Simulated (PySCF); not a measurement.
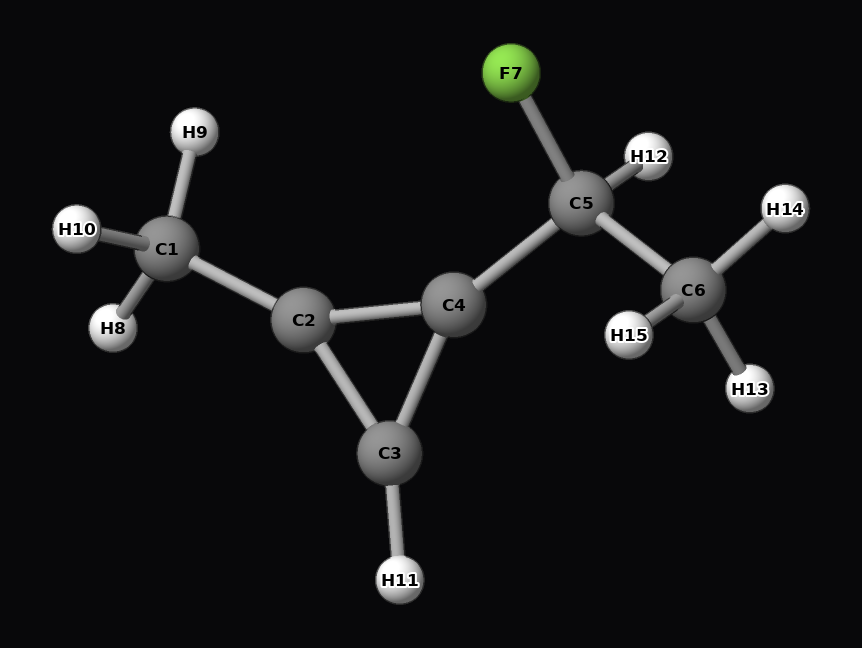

The questions are on isotropic NMR shieldings of the H atoms. The species has charge +1 and is a spin singlet. Geometry: an image of a reaction path computed with GFN2-xTB, not a minimum. Level of theory: GIAO PBE0/pcSseg-1 NMR shielding, non-relativistic, gas phase (PySCF 2.14.0).

List the isotropic NMR shieldings of the H atoms.

```tsv
atom	σ (ppm)
H8	27.84
H9	27.67
H10	28.18
H11	21.72
H12	25.14
H13	29.77
H14	28.87
H15	29.36
```

Run time: the PBE0/pcSseg-1 NMR shielding run behind this (15 atoms in its input) took 48 s on one thread (processor not recorded).
